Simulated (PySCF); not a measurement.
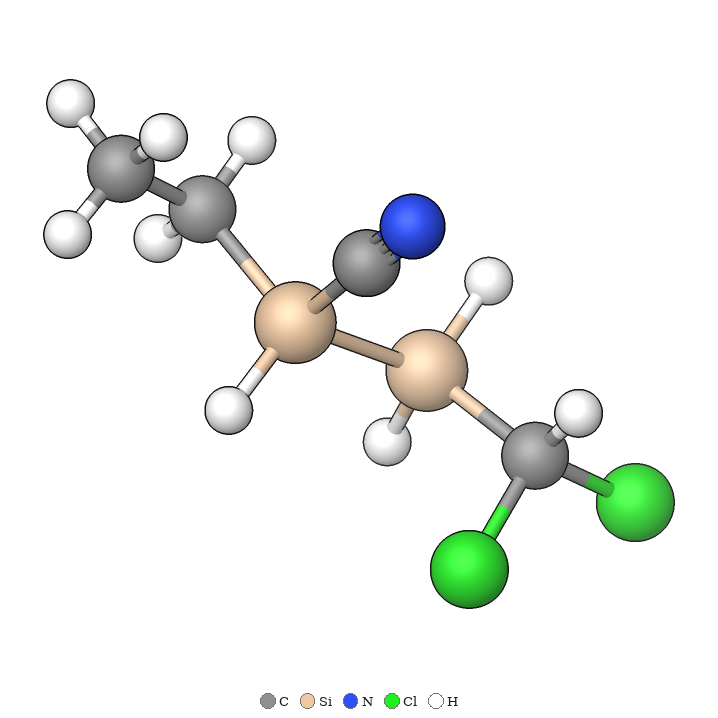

The computed structure is the end point of a GFN2-xTB optimisation. No frequency run is at hand to confirm it as a minimum. Level of theory: PBE0/pcSseg-1, gas phase (PySCF 2.14.0).

Question: What is the dipole moment?

Answer: 4.17 D.

Question: Give the HOMO–LUMO gap at this level.

Answer: 6.92 eV.

Question: Give the HOMO energy (Kohn–Sham orbital) at this level.

Answer: −8.27 eV.

The geometry is semi-empirical. Around Si such bond lengths and angles can be off by a tenth of an ångström or more and by several degrees, and values that hang on the shape move with them.

Timing: the PBE0/pcSseg-1 NMR shielding run behind this (18 atoms in its input) took 27 s of wall time on one thread of AMD EPYC 9R45, with a peak memory of 1.1 GiB. The host was shared with other jobs, which can slow a run.
